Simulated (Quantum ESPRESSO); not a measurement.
# SiC: zinc blende against wurtzite under pressure

Which form of SiC has the lower enthalpy, and does pressure change the order? Both are relaxed at the same set pressures.

Calculated with Quantum ESPRESSO 7.5, PBEsol, GBRV 1.5 ultrasoft potentials, cutoff 680 eV, Fermi–Dirac smearing 0.02 eV, k-mesh 11×11×11, no spin polarisation, no spin-orbit coupling.

The wurtzite cell takes smearing 0.02 eV and a 10×10×6 mesh.

Near zero pressure the zinc blende cell (F-43m, 2 atoms) is a = 3.0808 Å, b = 3.0808 Å, c = 3.0808 Å, α = 60.00°, β = 60.00°, γ = 60.00°; the wurtzite cell (P6_3mc, 4 atoms) is a = 3.0760 Å, b = 3.0760 Å, c = 5.0478 Å, α = 90.00°, β = 90.00°, γ = 120.00°.

```csv
P (GPa),"V, zinc blende (Å³)","V, wurtzite (Å³)",ΔE (meV),ΔH = ΔE + PΔV (meV)
−4,21.067,21.070,4.0,3.9
5,20.233,20.241,4.0,4.2
10,19.834,19.842,3.9,4.4
15,19.469,19.477,3.9,4.7
20,19.131,19.141,3.7,5.0
30,18.529,18.541,3.6,5.7
```

Values are for a formula unit, differences are wurtzite less zinc blende, and 1 GPa Å³ = 6.2415 meV. **Question.** Give ΔH at 0 GPa, a row left out above, and the pressure at which the two forms cross, if they do.

Least squares with ΔH = h0 + h1 P + h2 P² gives h0 = 4.0 meV, h1 = 0.03 meV/GPa and h2 = 0.001 meV/GPa². Since dH/dP = V, the slope should equal ΔV: 0.006 Å³ × 6.2415 = 0.03 meV/GPa at 0 GPa. At 0 GPa the fit gives 4.0 meV. The run itself gives 4.0 meV, so the estimate misses by 0.0 meV, a rounding's worth.

ΔH keeps its sign from -4 to 30 GPa, so the zinc blende form stays lower over the range; the wurtzite form is less dense and loses further with pressure. This compares two forms alone, at zero temperature, without vibrations or barriers; other forms may lie lower.

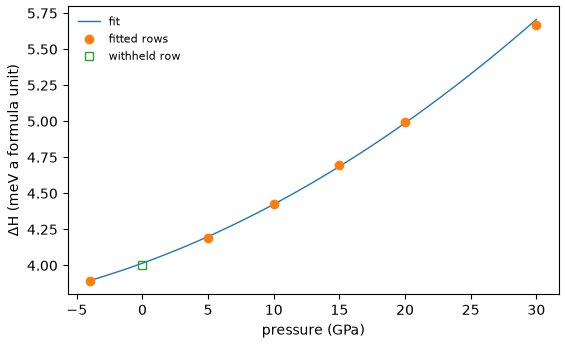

The fitted law, the rows behind it and the withheld row.

Measured cost of this study's runs, whether or not they are used above (Quantum ESPRESSO's pw.x, PBEsol, SiC, cutoff 680.3 eV), all on 4 MPI ranks of Arm Neoverse V1, shared host:

| run | atoms | k-mesh | runs | wall time |
| --- | --- | --- | --- | --- |
| cell relaxation | 2 | 11×11×11 | 1 | 6.5 s |
| cell relaxation, bands at fixed density and linear response | 2 | 11×11×11 | 7 | 22 to 27 s each |
| cell relaxation | 4 | 10×10×6 | 1 | 19 s |
| cell relaxation, bands at fixed density and linear response | 4 | 10×10×6 | 7 | 73 to 84 s each |

[Logs are printed without paths, hosts, clocks, repeated set-up lines and the standing remarks that a program may print on its own settings, such as how far it seeks lower states.]
